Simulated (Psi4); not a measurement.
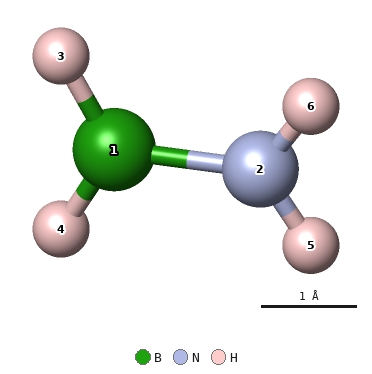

Figure 1. The structure (ball-and-stick view, seen at a tilt; atoms are numbered from 1 in the order of the input). Bond lengths as drawn: B–H 1.20 Å, B–N 1.59 Å and H–N 1.01 Å.

Run report: BNH4, single-point calculation

- system: BNH4
- method: MP3/def2-TZVPP, RHF (Psi4 1.11)

A bond length was changed on purpose from its optimised value.

### Input (input.inp)
```
memory 1600 mb

molecule molecule1 {
  0 1
  B     -0.169352    -0.883187    -0.031061
  N      0.146100     0.677400     0.010800
  H      0.184648    -1.571587     0.882039
  H     -0.753152    -1.332287    -0.974661
  H     -0.121600     1.313700    -0.720800
  H      0.632000     1.121400     0.771300
  symmetry c1
}

set {
  puream          true
  e_convergence   1e-09
  d_convergence   1e-08
  scf_type        pk
  num_frozen_docc 2
  mp_type         conv
}

energy("mp3/def2-TZVPP")
```

Machine: 1 thread of AMD EPYC (Zen 5), 192 GiB of memory available, shared host.

Launch command:
```bash
psi4 input.inp input.out -n 1
```

### What the program printed
```
Psi4 1.11 release

   => Loading Basis Set <=

    Name: DEF2-TZVPP
    Role: ORBITAL
    Keyword: BASIS

         ---------------------------------------------------------
                                   SCF
                              RHF Reference
                        1 Threads,   1525 MiB Core
         ---------------------------------------------------------

  ==> Geometry <==

    Molecular point group: c1
    Full point group: C1

    Geometry (in Angstrom), charge = 0, multiplicity = 1:

       Center              X                  Y                   Z               Mass
    ------------   -----------------  -----------------  -----------------  -----------------
         B           -0.173581579970    -0.858739849142    -0.023032456626    11.009305360000
         N            0.141870420030     0.701847150858     0.018828543374    14.003074004430
         H            0.180418420030    -1.547139849142     0.890067543374     1.007825032230
         H           -0.757381579970    -1.307839849142    -0.966632456626     1.007825032230
         H           -0.125829579970     1.338147150858    -0.712771456626     1.007825032230
         H            0.627770420030     1.145847150858     0.779328543374     1.007825032230

  Running in c1 symmetry.

  Rotational constants: A =      4.63645  B =      0.72796  C =      0.62918 [cm^-1]
  Rotational constants: A = 138997.27362  B =  21823.78468  C =  18862.24730 [MHz]
  Nuclear repulsion =   30.057889293365918

  Charge       = 0
  Multiplicity = 1
  Electrons    = 16
  Nalpha       = 8
  Nbeta        = 8

  ==> Algorithm <==

  SCF Algorithm Type is PK.
  DIIS enabled.
  MOM disabled.
  Fractional occupation disabled.
  Guess Type is SAD.
  Energy threshold   = 1.00e-09
  Density threshold  = 1.00e-08
  Integral threshold = 1.00e-12

  ==> Primary Basis <==

  Basis Set: DEF2-TZVPP
    Blend: DEF2-TZVPP
    Number of shells: 46
    Number of basis functions: 118
    Number of Cartesian functions: 132
    Spherical Harmonics?: true
    Max angular momentum: 3

  ==> Integral Setup <==

  Using in-core PK algorithm.
   Calculation information:
      Number of atoms:                   6
      Number of AO shells:              46
      Number of primitives:             72
      Number of atomic orbitals:       132
      Number of basis functions:       118

      Integral cutoff                 1.00e-12
      Number of threads:                 1

  Performing in-core PK
  Using 49301462 doubles for integral storage.
  We computed 574817 shell quartets total.
  Whereas there are 584821 unique shell quartets.

  ==> DiskJK: Disk-Based J/K Matrices <==

    J tasked:                  Yes
    K tasked:                  Yes
    wK tasked:                  No
    Memory [MiB]:             1144
    Schwarz Cutoff:          1E-12

  Minimum eigenvalue in the overlap matrix is 9.4311863304E-04.
  Reciprocal condition number of the overlap matrix is 1.3660985794E-04.
    Using symmetric orthogonalization.

  ==> Pre-Iterations <==

  SCF Guess: Superposition of Atomic Densities via on-the-fly atomic UHF (no occupation information).

   -------------------------
    Irrep   Nso     Nmo
   -------------------------
     A        118     118
   -------------------------
    Total     118     118
   -------------------------

  ==> Iterations <==

                        Total Energy        Delta E     RMS |[F,P]|

   @RHF iter SAD:   -80.47297158973758   -8.04730e+01   0.00000e+00
   @RHF iter   1:   -81.42812610501375   -9.55155e-01   3.41946e-03 ADIIS/DIIS
   @RHF iter   2:   -81.48008593742733   -5.19598e-02   2.04505e-03 ADIIS/DIIS
   @RHF iter   3:   -81.50379076281801   -2.37048e-02   2.58188e-04 ADIIS/DIIS
   @RHF iter   4:   -81.50452853083708   -7.37768e-04   5.35170e-05 DIIS
   @RHF iter   5:   -81.50456233511750   -3.38043e-05   1.04483e-05 DIIS
   @RHF iter   6:   -81.50456462149901   -2.28638e-06   3.30986e-06 DIIS
   @RHF iter   7:   -81.50456490641241   -2.84913e-07   8.80765e-07 DIIS
   @RHF iter   8:   -81.50456492935065   -2.29382e-08   1.56962e-07 DIIS
   @RHF iter   9:   -81.50456492988999   -5.39345e-10   2.42105e-08 DIIS
   @RHF iter  10:   -81.50456492990115   -1.11555e-11   3.72708e-09 DIIS
  Energy and wave function converged.

  ==> Post-Iterations <==

    Orbital Energies [Eh]
    ---------------------

    Doubly Occupied:

       1A    -15.550150     2A     -7.627124     3A     -1.118259
       4A     -0.695612     5A     -0.656916     6A     -0.539230
       7A     -0.487502     8A     -0.404886

    Virtual:

       9A      0.098740    10A      0.127646    11A      0.154716
      12A      0.164846    13A      0.219545    14A      0.239562
      15A      0.253367    16A      0.282365    17A      0.301348
      18A      0.428528    19A      0.468574    20A      0.518939
      21A      0.553876    22A      0.566071    23A      0.578999
      24A      0.610813    25A      0.647844    26A      0.651755
      27A      0.659287    28A      0.758247    29A      0.797286
      30A      0.822763    31A      0.831960    32A      0.917278
      33A      0.919045    34A      0.955483    35A      1.114100
      36A      1.129347    37A      1.179605    38A      1.187136
      39A      1.208931    40A      1.225545    41A      1.280986
      42A      1.354687    43A      1.391925    44A      1.499928
      45A      1.541507    46A      1.573089    47A      1.645290
      48A      1.669679    49A      1.673995    50A      1.779916
      51A      1.823975    52A      1.960100    53A      2.043447
      54A      2.130182    55A      2.147931    56A      2.204785
      57A      2.224460    58A      2.255235    59A      2.287863
      60A      2.335279    61A      2.467105    62A      2.489679
      63A      2.540490    64A      2.571211    65A      2.641956
      66A      2.694420    67A      2.955203    68A      3.011068
      69A      3.264070    70A      3.310704    71A      3.332787
      72A      3.444953    73A      3.494434    74A      3.592113
      75A      3.618814    76A      3.634617    77A      3.659862
      78A      3.770518    79A      3.875324    80A      3.908187
      81A      3.930011    82A      3.931527    83A      4.035491
      84A      4.167289    85A      4.183086    86A      4.218713
      87A      4.259197    88A      4.312090    89A      4.316422
      90A      4.351932    91A      4.353436    92A      4.414903
      93A      4.454452    94A      4.528424    95A      4.653869
      96A      4.765948    97A      4.799104    98A      4.829639
      99A      4.850795   100A      4.892566   101A      4.993923
     102A      5.017023   103A      5.041728   104A      5.128887
     105A      5.177277   106A      5.293044   107A      5.382582
     108A      5.646094   109A      5.899980   110A      5.923874
     111A      6.100703   112A      6.130941   113A      6.195523
     114A      6.562552   115A      6.948264   116A      7.008358
     117A     16.290342   118A     33.778773

    Final Occupation by Irrep:
              A
    DOCC [     8 ]
    NA   [     8 ]
    NB   [     8 ]

  @RHF Final Energy:   -81.50456492990115

   => Energetics <=

    Nuclear Repulsion Energy =             30.0578892933659176
    One-Electron Energy =                -168.9655509263544388
    Two-Electron Energy =                  57.4030967030873711
    Total Energy =                        -81.5045649299011501

Computation Completed

Properties will be evaluated at   0.000000,   0.000000,   0.000000 [a0]

Properties computed using the SCF density matrix

 Multipole Moments:

 ------------------------------------------------------------------------------------
     Multipole            Electronic (a.u.)      Nuclear  (a.u.)        Total (a.u.)
 ------------------------------------------------------------------------------------

 L = 1.  Multiply by 2.5417464519 to convert [e a0] to [Debye]
 Dipole X            :         -0.0303269            0.0947938            0.0644669
 Dipole Y            :         -0.1496093            0.4691158            0.3195065
 Dipole Z            :         -0.0039821            0.0125283            0.0085463
 Magnitude           :                                                    0.3260574

 ------------------------------------------------------------------------------------

	total time  =          3 seconds =       0.05 minutes
 MINTS: Wrapper to libmints.

   Calculation information:
      Number of threads:                 1
      Number of atoms:                   6
      Number of AO shells:              46
      Number of SO shells:              46
      Number of primitives:             72
      Number of atomic orbitals:       132
      Number of basis functions:       118

      Number of irreps:                  1
      Integral cutoff                 1.00e-12
      Number of functions per irrep: [ 118 ]

 OEINTS: Overlap, kinetic, potential, dipole, and quadrupole integrals
         stored in file 35.

      Computing two-electron integrals...done
      Computed 23899578 non-zero two-electron integrals.
        Stored in file 33.

  Module OCC Options:
  ----------------------------------------------------------------------------
  ACTIVE                        => (empty)
  BASIS_RELATIVISTIC            => (empty)
  BENCH                         => (empty)
  CACHELEVEL                    => (empty)
  CCL_ENERGY                    => (empty)
  CC_MAXITER                    => (empty)
  CC_TYPE                       => (empty)
  CEPA_OS_SCALE                 => (empty)
  CEPA_SOS_SCALE                => (empty)
  CEPA_SS_SCALE                 => (empty)
  CEPA_TYPE                     => (empty)
  CI_TYPE                       => (empty)
  CUBEPROP_BASIS_FUNCTIONS      => (empty)
  CUBEPROP_FILEPATH             => (empty)
  CUBEPROP_ISOCONTOUR_THRESHOLD => (empty)
  CUBEPROP_ORBITALS             => (empty)
  CUBEPROP_TASKS                => (empty)
  CUBIC_BASIS_TOLERANCE         => (empty)
  CUBIC_BLOCK_MAX_POINTS        => (empty)
  CUBIC_GRID_OVERAGE            => (empty)
  CUBIC_GRID_SPACING            => (empty)
  CUTOFF                        => (empty)
  DDX                           => (empty)
  DEBUG                         => (empty)
  DERTYPE                       => (empty)
  DF_BASIS_CC                   => (empty)
  DIE_IF_NOT_CONVERGED          => (empty)
  DIIS_MAX_VECS                 => (empty)
  DIIS_MIN_VECS                 => (empty)
  DKH_ORDER                     => (empty)
  DOCC                          => (empty)
  DO_DIIS                       => (empty)
  DO_LEVEL_SHIFT                => (empty)
  DO_SCS                        => (empty)
  DO_SOS                        => (empty)
  E3_SCALE                      => (empty)
  EA_POLES                      => (empty)
  EKT_EA                        => (empty)
  EKT_IP                        => (empty)
  EP_EA_POLES                   => (empty)
  EP_IP_POLES                   => (empty)
  EP_MAXITER                    => (empty)
  EXTERNAL_POTENTIAL_SYMMETRY   => (empty)
  E_CONVERGENCE                 => 1e-09           !
  FREEZE_CORE                   => (empty)
  FREEZE_CORE_POLICY            => (empty)
  FROZEN_DOCC                   => (empty)
  FROZEN_UOCC                   => (empty)
  INTEGRAL_PACKAGE              => (empty)
  IP_POLES                      => (empty)
  LEVEL_SHIFT                   => (empty)
  LITERAL_CFOUR                 => (empty)
  LS_THC_BASIS_TOLERANCE        => (empty)
  LS_THC_DF                     => (empty)
  LS_THC_PRUNING_SCHEME         => (empty)
  LS_THC_RADIAL_POINTS          => (empty)
  LS_THC_SPHERICAL_POINTS       => (empty)
  LS_THC_S_EPSILON              => (empty)
  LS_THC_WEIGHTS_TOLERANCE      => (empty)
  MAT_NUM_COLUMN_PRINT          => (empty)
  MAX_MOGRAD_CONVERGENCE        => (empty)
  MAX_RADIAL_MOMENT             => (empty)
  MBIS_D_CONVERGENCE            => (empty)
  MBIS_MAXITER                  => (empty)
  MBIS_PRUNING_SCHEME           => (empty)
  MBIS_RADIAL_POINTS            => (empty)
  MBIS_SPHERICAL_POINTS         => (empty)
  MOGRAD_DAMPING                => (empty)
  MOLDEN_WITH_VIRTUAL           => (empty)
  MO_MAXITER                    => (empty)
  MO_READ                       => (empty)
  MO_STEP_MAX                   => (empty)
  MO_WRITE                      => (empty)
  MP2_OS_SCALE                  => (empty)
  MP2_SOS_SCALE                 => (empty)
  MP2_SOS_SCALE2                => (empty)
  MP2_SS_SCALE                  => (empty)
  MP2_TYPE                      => (empty)
  MP_TYPE                       => CONV            !
  NAT_ORBS                      => (empty)
  NUM_FROZEN_DOCC               => 2               !
  NUM_FROZEN_UOCC               => (empty)
  NUM_GPUS                      => (empty)
  OCC_ORBS_PRINT                => (empty)
  OEPROP                        => (empty)
  OPT_METHOD                    => (empty)
  ORBITAL_OPTIMIZER_PACKAGE     => (empty)
  ORB_OPT                       => FALSE           !
  ORB_RESP_SOLVER               => (empty)
  ORTH_TYPE                     => (empty)
  OS_SCALE                      => (empty)
  PARENT_SYMMETRY               => (empty)
  PCG_BETA_TYPE                 => (empty)
  PCG_CONVERGENCE               => (empty)
  PCG_MAXITER                   => (empty)
  PCM                           => (empty)
  PE                            => (empty)
  PRINT                         => (empty)
  PRINT_NOONS                   => (empty)
  PROPERTIES                    => (empty)
  PROPERTIES_ORIGIN             => (empty)
  PUREAM                        => TRUE            !
  QC_MODULE                     => (empty)
  RAS1                          => (empty)
  RAS2                          => (empty)
  RAS3                          => (empty)
  RAS4                          => (empty)
  RELATIVISTIC                  => (empty)
  RELAXED                       => (empty)
  REMP_A                        => (empty)
  RESTRICTED_DOCC               => (empty)
  RESTRICTED_UOCC               => (empty)
  RMS_MOGRAD_CONVERGENCE        => (empty)
  R_CONVERGENCE                 => (empty)
  SCF_TYPE                      => PK              !
  SCREENING                     => (empty)
  SCS_TYPE                      => (empty)
  SOCC                          => (empty)
  SOS_TYPE                      => (empty)
  SPIN_SCALE_TYPE               => NONE            !
  SS_SCALE                      => (empty)
  SYMMETRIZE                    => (empty)
  TPDM_ABCD_TYPE                => (empty)
  WFN                           => (empty)
  WFN_TYPE                      => OMP3            !
  WRITER_FILE_LABEL             => (empty)
  ZORA_BASIS_TOLERANCE          => (empty)
  ZORA_NR_DEBUG                 => (empty)
  ZORA_PRUNING_SCHEME           => (empty)
  ZORA_RADIAL_POINTS            => (empty)
  ZORA_SPHERICAL_POINTS         => (empty)

 ==============================================================================
 ==============================================================================
 ==============================================================================

                             MP3

 ==============================================================================
 ==============================================================================
 ==============================================================================

	MO spaces per irreps...

	IRREP   FC    OCC   VIR  FV
	==============================
	   A     2     6   110    0
	==============================

	Computing MP2 energy using SCF MOs (Canonical MP2)...
	==============================================================================
	Nuclear Repulsion Energy (a.u.)    :    30.05788929336592
	SCF Energy (a.u.)                  :   -81.50456492990115
	REF Energy (a.u.)                  :   -81.50456492990115
	Alpha-Alpha Contribution (a.u.)    :    -0.03414584266928
	Alpha-Beta Contribution (a.u.)     :    -0.26056243201096
	Beta-Beta Contribution (a.u.)      :    -0.03414584266928
	Scaled_SS Correlation Energy (a.u.):    -0.02276389511285
	Scaled_OS Correlation Energy (a.u.):    -0.31267491841315
	SCS-MP2 Total Energy (a.u.)        :   -81.84000374342716
	SOS-MP2 Total Energy (a.u.)        :   -81.84329609151540
	SCSN-MP2 Total Energy (a.u.)       :   -81.62475829609703
	SCS-MP2-VDW Total Energy (a.u.)    :   -81.87223068554447
	SOS-PI-MP2 Total Energy (a.u.)     :   -81.86935233471650
	MP2 Correlation Energy (a.u.)      :    -0.32885411734952
	MP2 Total Energy (a.u.)            :   -81.83341904725067
	==============================================================================

	Computing MP3 energy using SCF MOs (Canonical MP3)...
	==============================================================================
	Nuclear Repulsion Energy (a.u.)    :    30.05788929336592
	SCF Energy (a.u.)                  :   -81.50456492990115
	REF Energy (a.u.)                  :   -81.50456492990115
	Alpha-Alpha Contribution (a.u.)    :    -0.03236013470044
	Alpha-Beta Contribution (a.u.)     :    -0.28309053622859
	Beta-Beta Contribution (a.u.)      :    -0.03236013470044
	MP2.5 Correlation Energy (a.u.)    :    -0.33833246148949
	MP2.5 Total Energy (a.u.)          :   -81.84289739139064
	SCS-MP3 Total Energy (a.u.)        :   -81.84474291549715
	3rd Order Energy (a.u.)            :    -0.01895668827994
	MP3 Correlation Energy (a.u.)      :    -0.34781080562946
	MP3 Total Energy (a.u.)            :   -81.85237573553061
	==============================================================================

	total time  =         12 seconds =       0.20 minutes

    Psi4 run time: 0:00:16.23
```

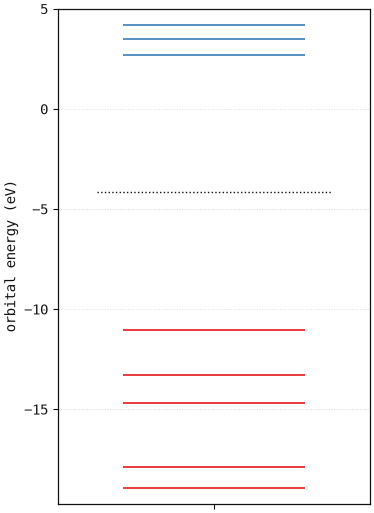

Figure 2. Orbital energies near the frontier (SCF reference); the dotted line parts filled from empty levels, and levels within 0.02 eV of each other stand side by side. Highest filled −11.02 eV, lowest empty 2.69 eV, 13.71 eV apart.

### Results in brief

- outcome: converged
- total energy: −81.852376 hartree
- SCF energy: −81.504565 hartree
- MP2 energy: −81.833419 hartree
- correlation energy: −0.347811 hartree
- basis functions: 118
- HOMO of the SCF reference: −11.02 eV
- LUMO of the SCF reference: 2.69 eV
- wall time: 17 s
- peak memory: 1.6 GiB
